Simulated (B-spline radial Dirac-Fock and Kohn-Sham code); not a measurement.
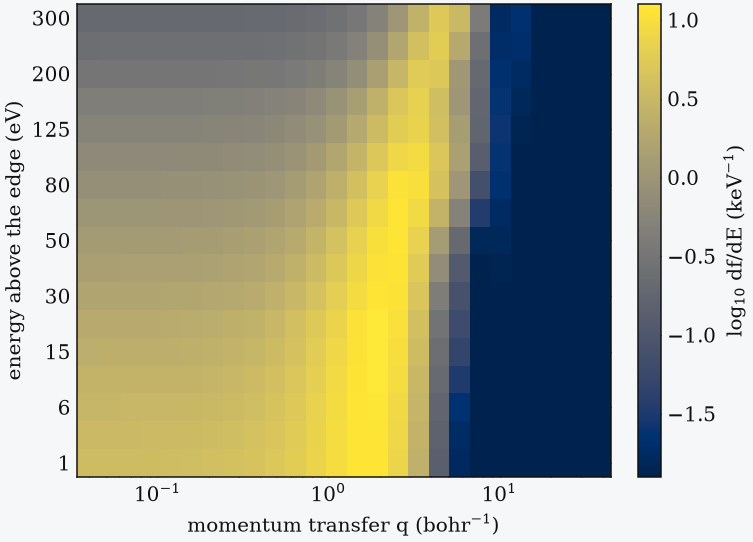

Fig. 1. The generalised oscillator strength of one subshell against momentum transfer and energy above the edge (a Bethe surface; one row an energy, not to scale). The figure is for neutral meitnerium, P1 (6s) edge at 118.2 eV (a computed orbital energy). The calculation used first Born approximation, a Dirac–Hartree–Slater potential with a Latter tail, continuum alone (no white lines) (a B-spline radial atomic code).

Summarise the result.

At 150 eV above the edge the optical limit (small q) is 0.433 keV⁻¹; the strength rises to 6.74 keV⁻¹ at q ≈ 3.3 bohr⁻¹ and has dropped to half near q ≈ 4.6 bohr⁻¹. At 20 eV above the edge the optical limit is 2.03 keV⁻¹.
